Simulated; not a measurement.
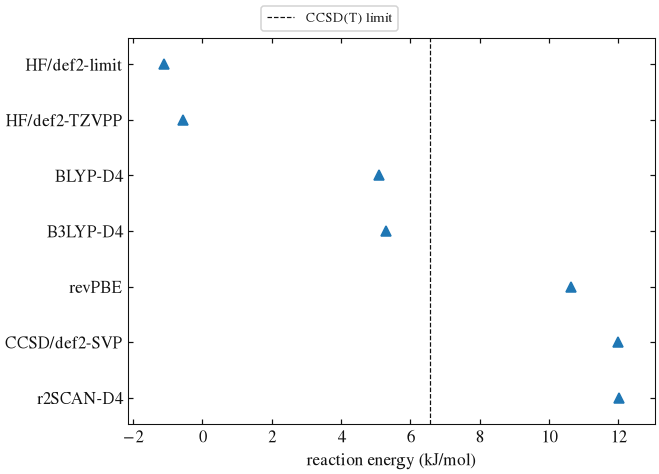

Electronic reaction energy of Si₂PH₆F (F[SiH]([SiH3])P) + SiH₄Se₂ ([SeH][SiH2][SeH]) → SiPH₅Se₂ (P[Se][SiH2][SeH]) + Si₂H₅F (F[SiH2][SiH3]) (SMILES in brackets) at several levels (functionals in def2-TZVPP unless a basis is named), isolated molecules at PBE0-D4 triple-zeta geometries, minima by their frequencies, no zero-point or thermal terms. The line is frozen-core CCSD(T) at the basis limit (MP2 extrapolated from triple and quadruple zeta, plus CCSD(T) less MP2 in a smaller set). No dispersion term is added to revPBE. The distance of CCSD/def2-SVP to the limit includes basis error.

> Which level comes closest to the line (CCSD(T) limit), and which misses most?

Closest B3LYP-D4 (5.3 kJ/mol), against 6.6 kJ/mol; farthest HF/def2-limit (−1.1 kJ/mol).

> What do zero-point energy and temperature add?

Zero-point change 2.3 kJ/mol; at 298.15 K and 1 bar the CCSD(T) limit plus thermal terms gives an enthalpy of reaction of 8.7 and a free energy of 5.7 kJ/mol (harmonic PBE0-D4 modes, ideal gas).

Caveats: no scalar relativity up to krypton; outer-core shells are correlated without core-valence functions, which makes the correlated values less sure; one conformer of each flexible molecule.
